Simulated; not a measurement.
# MoSi2N4/MoSi2N4 (MoSi2N4 type multilayer): the gap up the ladder of methods, part 2 of 2

Wanted: a ladder of band gaps for MoSi2N4/MoSi2N4 (MoSi2N4 type multilayer), cheapest first.

Density functionals, hybrids and G0W0, plane waves, PAW. Known limits of the many-body steps: not at the basis limit; coarse mesh for a sheet; no spin-orbit coupling.

So far. Step 2 (PBEsol on the 9×9×1 mesh): The gap is indirect, with the least direct gap 0.47 eV higher. Step 3 (PBEsol+SOC on the 9×9×1 mesh): The gap is that of PBEsol.

**4. HSE06 on the 9×9×1 mesh**

The screened hybrid is the usual rung above semilocal functionals: a quarter of exact exchange, cut off beyond a few ångström.

This step: DFT, HSE06, plane waves, PAW; PAW set soft_1.

Input file input.yaml:

```yaml
crystal:
  lattice:
    - [2.8792076796, 0.0, 0.0]
    - [-1.4396038398, 2.4934669933, 0.0]
    - [0.0, 0.0, 56.4]
  atoms:
    - { symbol: Mo, position: [0.0, 0.0, 0.4147479576] }
    - { symbol: "N", position: [0.3333333333, 0.6666666667, 0.4366006737] }
    - { symbol: "N", position: [0.3333333333, 0.6666666667, 0.3928771717] }
    - { symbol: Si, position: [0.3333333333, 0.6666666667, 0.4673375125] }
    - { symbol: Si, position: [0.3333333333, 0.6666666667, 0.362112099] }
    - { symbol: "N", position: [0.6666666667, 0.3333333333, 0.476213252] }
    - { symbol: "N", position: [0.6666666667, 0.3333333333, 0.353048852] }
    - { symbol: Mo, position: [0.0, 0.0, 0.5852520424] }
    - { symbol: "N", position: [0.6666666667, 0.3333333333, 0.6071228283] }
    - { symbol: "N", position: [0.6666666667, 0.3333333333, 0.5633993263] }
    - { symbol: Si, position: [0.6666666667, 0.3333333333, 0.637887901] }
    - { symbol: Si, position: [0.6666666667, 0.3333333333, 0.5326624875] }
    - { symbol: "N", position: [0.3333333333, 0.6666666667, 0.646951148] }
    - { symbol: "N", position: [0.3333333333, 0.6666666667, 0.523786748] }
  periodic: [true, true, false]
kpoints:
  mp_grid: { grid: [9, 9, 1] }
  band_path:
    path: [[0.0, 0.0, 0.0], [0.5, 0.0, 0.0], [0.3333333333, 0.3333333333, 0.0]]
    npoints: 1
hamiltonian:
  xc: hse06
  pseudopotentials: { kind: paw, paw: { folder: soft_1 } }
scf:
  occupations: { method: fixed }
  n_extra_bands: 8
output:
  eigenvalues: true
```

The run is started by

```
dft run input.yaml --threads 2 --pin off --max-ram 92160MiB --backend cuda --events-out ev --progress --plain --runs-dir out --devices 1 --max-vram 13GiB
```

Numbers of over 12 decimals in the logs are rounded to 6 here.

What it wrote:

```text
[...]
GPUs: using 1 of 1 available (devices: 1).
[...]
davidson cushion auto → on  (no smearing: the cushion is to keep the highest requested band from converging to the state above it; pin scf.eigensolver.cushion to override)
[...]
GPU FFT provider: cuFFT
GPU libraries: cuBLAS 13.8.2, cuFFT 12.4.0, cuSOLVER 12.3.4
Crystal: 14 atoms, lattice volume = 404.907 Å³
Basis set: ecut = 420 eV, 7917 PW (Γ)
[...]
k-point 0: bands = [... 38 lower, -8.8623, -8.2384, -5.9631, -5.8482, -2.1686, -2.1686, -2.1674, -2.1674, ... 4 higher]
  k-point 1: bands = [... 38 lower, -8.5558, -8.2079, -6.2537, -6.2016, -2.3652, -2.2901, -2.2228, -2.2224, ... 4 higher]
  k-point 2: bands = [... 38 lower, -8.7382, -8.3371, -7.0459, -7.0267, -2.3224, -2.2961, -2.2940, -2.2223, ... 4 higher]
  k-point 11: bands = [... 38 lower, -8.6523, -8.6523, -6.2334, -6.2334, -3.6009, -3.6009, -0.6737, -0.6737, ... 4 higher]
  the weakly bound empty levels are not read free of the cell's end (exact_exchange)
[key lines of the parts left out:]
Free energy (F): -15545.818120 eV
Fermi energy:    -5.848185 eV
```

It took 81 s on 1 × NVIDIA H100 80GB HBM3 (shared by 6 runs) with 2 threads of AMD EPYC 7R13 (Zen 3), shared host; peak memory 2.5 GiB; 2.1 min of CPU time.

Numbers from this step:

* gap: 2.247 eV
* valence top at: Γ
* conduction bottom at: K
* least direct gap: 2.632 eV
* ionisation potential (top face): 5.848 eV
* electron affinity (top face): 3.601 eV

The gap stands +0.57 eV against PBEsol.

**5. G0W0@PBEsol, 9×9×1 mesh, 481 empty bands, screening to 65 eV, PAW set soft_1 files**

G0W0 replaces the xc potential by the self-energy, built once from these orbitals. Only a window of levels is corrected, while the sums run over the empty bands that the input names. This step takes PAW set soft_1 files.

This step: G0W0 on PBEsol, plane waves, PAW; PAW set soft_1.

Changes to input.yaml since step 4:

```diff
@@ -23,12 +23,13 @@
   mp_grid: { grid: [9, 9, 1] }
-  band_path:
-    path: [[0.0, 0.0, 0.0], [0.5, 0.0, 0.0], [0.3333333333, 0.3333333333, 0.0]]
-    npoints: 1
 hamiltonian:
-  xc: hse06
-  pseudopotentials: { kind: paw, paw: { folder: soft_1 } }
+  xc: pbesol
+  pseudopotentials: { kind: paw, paw: { folder: soft_1 }, xc_functional: pbe }
 scf:
   occupations: { method: fixed }
-  n_extra_bands: 8
-output:
-  eigenvalues: true
+  convergence: { dr2_threshold: 1.0e-10 }
+gw:
+  n_empty_bands: 481
+  ecut_chi: 65.0
+  qp_bands: [v4, c4]
+  qp_kpoints: band_edges
+  screening: { model: contour_deformation }
```

What it wrote:

```text
GPUs: using 1 of 1 available (devices: 1).
[...]
GPU FFT provider: cuFFT
GPU libraries: cuBLAS 13.8.2, cuFFT 12.4.0, cuSOLVER 12.3.4
Crystal: 14 atoms, lattice volume = 404.907 Å³
Basis set: ecut = 420 eV, 7917 PW (Γ)
Bands: 56, of which v1, the nominal top of the filled ones, is band 42 counted from 1 (41 counted from 0)
Symmetry: 12 space group operations
[...]
k-points: 12 of 81
[...]
0    46     -2.5550   -15.1881    -3.9081   -20.2096  0.7563    -1.4153    -1.4415  root
[...]
11    43     -3.6434   -17.2534    -3.2664   -21.5714  0.7613    -2.5742    -2.5918  root
    11    44     -3.6434   -17.2534    -3.2664   -21.5714  0.7613    -2.5742    -2.5918  root
    11    45     -1.2085   -15.9968    -5.1697   -22.2772  0.7349    -0.0542    -0.0978  root
    11    46     -1.2085   -15.9968    -5.1697   -22.2772  0.7349    -0.0542    -0.0978  root
[key lines of the parts left out:]
SCF converged after 16 iterations
Free energy (F): -15323.845399 eV
Fermi energy:    -5.320020 eV
```

The job ended after 2 min (1 × NVIDIA H100 80GB HBM3 (shared by 6 runs) with 2 threads; peak memory 2.6 GiB; 3.4 min of CPU time).

Numbers from this step:

| Property | Result |
| --- | --- |
| bands summed | 523 |
| plane waves in the screening matrix | 429 |
| G0W0 gap on the mesh | 2.466 eV |
| k of the valence top | 0, 0, 0 |
| k of the conduction bottom | 0.3333, 0.3333, 0 |
| starting gap on the mesh | 1.677 eV |
| least direct G0W0 gap on the computed points | 2.874 eV |

The gap on the mesh goes from 1.68 eV to 2.47 eV, a correction of +0.79 eV. Between the two edge states, bare exchange in place of the xc potential would open the gap by 5.39 eV, and correlation takes back 4.60 eV.

**6. All levels together**

Times are wall times on 1 × NVIDIA H100 80GB HBM3 (shared by 6 runs) with 2 threads of AMD EPYC 7R13 (Zen 3), shared host, good to a factor of about two. G0W0 rows are gaps on the mesh, lowered by the amount that the mesh misses the start's edges, a rough step that assumes the same correction there, and left as they are where G0W0 moved an edge. Each GW time includes its own self-consistent start, and the row with a band path holds that path's cost.

| level | mesh | empty bands, cutoff | gap (eV) | least direct gap (eV) | time |
| --- | --- | --- | --- | --- | --- |
| PBEsol | 9×9×1 | - | 1.68 | 2.14 | 11 s |
| PBEsol+SOC | 9×9×1 | - | 1.67 | 2.08 | 14 s |
| HSE06 | 9×9×1 | - | 2.25 | 2.63 | 81 s |
| G0W0@PBEsol | 9×9×1 | 481, 65 eV | 2.47 | - | 2 min |

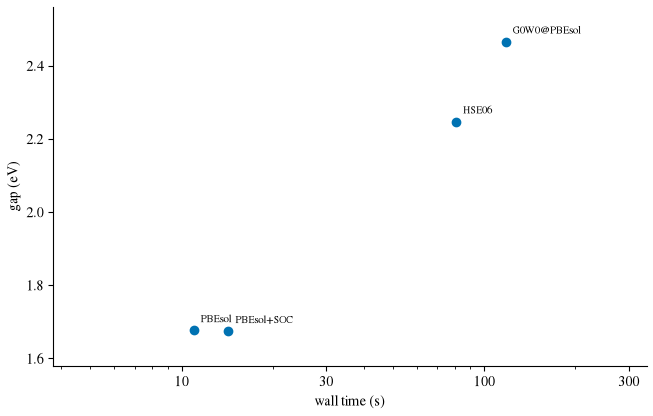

Gap against wall time for each level.

**7. Results**

```yaml
pbesol: 1.68 eV
pbesol_soc: 1.67 eV
hse06: 2.25 eV
g0w0_pbesol: 2.47 eV (523 bands)
how_g0w0_is_read: gap on the mesh, lowered by the amount that the mesh misses the start's edges, a rough step that assumes the same correction there
known_limits: not at the basis limit; coarse mesh for a sheet; no spin-orbit coupling
```

In words: The lowest rung within 0.25 eV of G0W0@PBEsol is HSE06 (2.25 eV). Of the functionals, HSE06 lies nearest G0W0@PBEsol (−0.22 eV). Spin-orbit coupling changes the PBEsol gap by −0.002 eV; only rows marked SOC hold it. Bands and cutoff are finite, so the gap is not at the basis limit. The miss can reach some tenths of an eV and take either sign; the mesh is an error of its own. The mesh in the plane is coarse for a sheet; gap and any exciton binding can still move on denser ones.

[Paths, hosts, dates, memory and timing lines, banners, echoed tables and standing remarks are left out of the program output.]

[Logs are printed without paths, hosts, clocks, repeated set-up lines and the standing remarks that a program may print on its own settings, such as how far it seeks lower states.]

[Runs of the session that timed out or met a known fault of the program may be left out.]

[Cells called generated may have been cut or substituted from an entry of the Crystallography Open Database or the Materials Project.]

[Hosts, paths, dates, database ids (printed as entryN), source tags and the programs' standing remarks are cut or masked in the printed files.]
